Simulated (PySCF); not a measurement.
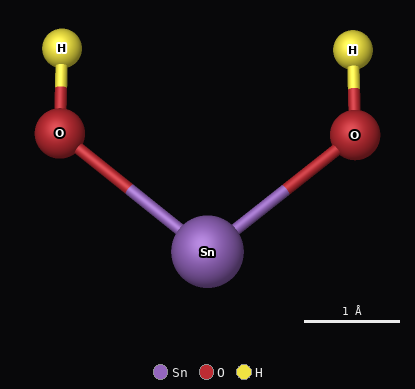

The structure (ball-and-stick view, seen at a tilt). Sticks mark near contacts.

SnH₂O₂: excited-state calculation

SnH₂O₂, SMILES [OH][Sn][OH], computed with TDDFT HF/def2-SVP, vertical, gas phase, core orbitals frozen in the response (PySCF 2.14.0).

The geometry comes from this level: GFN2-xTB.

### Input file
```
{"job": {"kind": "uv", "xc": "HF", "basis": "def2-SVP", "nstates": 3, "ntriplets": 4, "tda": false}, "charge": 0, "multiplicity": 1}
Sn    -0.715450    -0.658179     1.058593
O     -0.340044    -1.259669    -0.852864
O      0.222799     1.151643     1.026841
H      0.138948    -0.804615    -1.542231
H      0.693747     1.570820     0.309661
```

The first line tells a small driver script what to run in PySCF; the rest is the geometry in Å.

Hardware: 1 CPU thread, shared host.

Launch command:
```bash
OMP_NUM_THREADS=1 python <driver script> task.json out
```

### Output
```
final grid: 47208 points
cycle   1  E = -363.6929223588  dE = -2.319e+01  |g| = 1.464e+00  |ddm| = 6.252e+00
cycle   2  E = -364.1193367921  dE = -4.264e-01  |g| = 4.603e-01  |ddm| = 3.062e+00
cycle   3  E = -364.1467531912  dE = -2.742e-02  |g| = 6.340e-02  |ddm| = 3.789e-01
cycle   4  E = -364.1477065008  dE = -9.533e-04  |g| = 3.379e-02  |ddm| = 8.993e-02
cycle   5  E = -364.1479844437  dE = -2.779e-04  |g| = 6.935e-03  |ddm| = 3.132e-02
cycle   6  E = -364.1480162765  dE = -3.183e-05  |g| = 1.108e-03  |ddm| = 1.923e-02
cycle   7  E = -364.1480174606  dE = -1.184e-06  |g| = 3.075e-04  |ddm| = 2.771e-03
cycle   8  E = -364.1480175557  dE = -9.505e-08  |g| = 7.671e-05  |ddm| = 7.658e-04
cycle   9  E = -364.1480175620  dE = -6.274e-09  |g| = 1.854e-05  |ddm| = 2.021e-04
cycle  10  E = -364.1480175623  dE = -3.109e-10  |g| = 4.021e-06  |ddm| = 4.799e-05
converged SCF energy = -364.1480175623

Static polarisability (au): isotropic 38.116, principal 32.098 41.116 41.134

Singlet excitations
state   eV       nm        f      main configurations
  1   5.3407    232.1   0.18099   H->L 0.98
  2   6.5981    187.9   0.00000   H-1->L 0.98
  3   7.1666    173.0   0.00516   H-2->L 0.82, H->L+1 0.09

Triplet excitations (Tamm-Dancoff, eV): 3.1210 5.4230 6.3540 6.4736
```

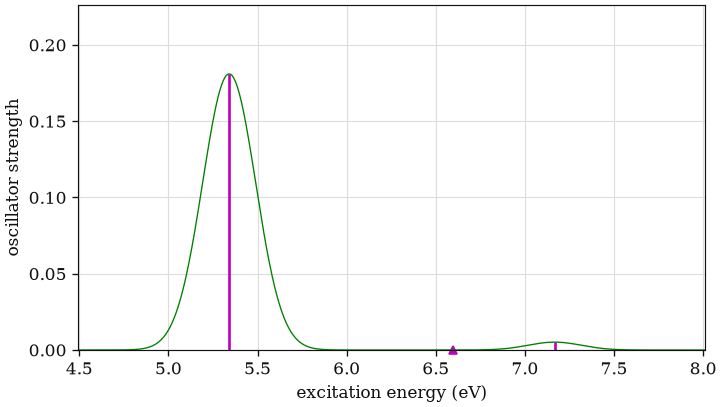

Computed excitations as sticks (degenerate states added up, dark ones marked on the axis), with a Gaussian envelope of 0.35 eV full width at half maximum, scaled to the tallest. Of the 3 states the lowest lies at 5.34 eV (f = 0.181); the strongest line is at 5.34 eV, or 232 nm (f = 0.181).

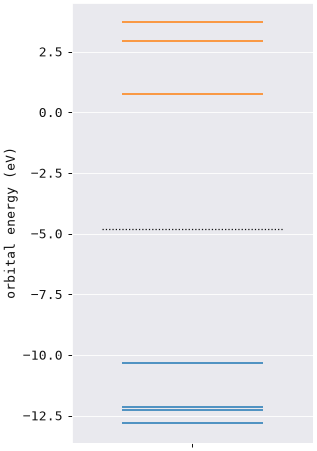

Orbital energies near the frontier; the dotted line parts filled from empty levels, and levels within 0.02 eV of each other stand side by side. Highest filled −10.35 eV, lowest empty 0.76 eV, 11.11 eV apart.

### Summary

| quantity | value |
| --- | --- |
| outcome | converged |
| total energy | −364.148018 hartree |
| HOMO | −10.35 eV |
| LUMO | 0.76 eV |
| dipole moment | 0.07 D |
| mean polarisability | 38.12 a.u. |
| lowest singlet excitation | 5.34 eV |
| wall time | 1.7 s |
| peak memory | 0.41 GiB |

### Notes

Spin–orbit coupling is left out, which matters for the heavy atoms.

Hardware used: one thread of Intel Xeon at 2.5 GHz. The machine was shared with other jobs.
